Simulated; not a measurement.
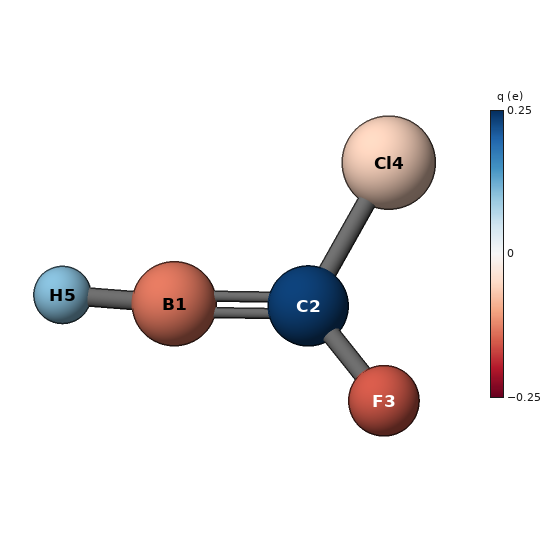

Atoms are coloured by their Mulliken charges. Computed geometry: PBE0-D4/def2-TZVP optimisation. No frequency run is at hand to confirm it as a minimum. Method: RKS PBE0-D4/def2-TZVP.

List the Mulliken charges.

```tsv
atom	value (e)
B1	−0.13
C2	0.23
F3	−0.15
Cl4	−0.06
H5	0.11
```

Mulliken values depend strongly on the basis set and can even reverse the polarity of a bond.

Timing: the PBE0-D4/def2-TZVP relaxation behind this (5 atoms in its input) took 17 s of wall time on 2 threads of Intel Xeon Platinum 8488C. The host was shared, and the program was a development build.
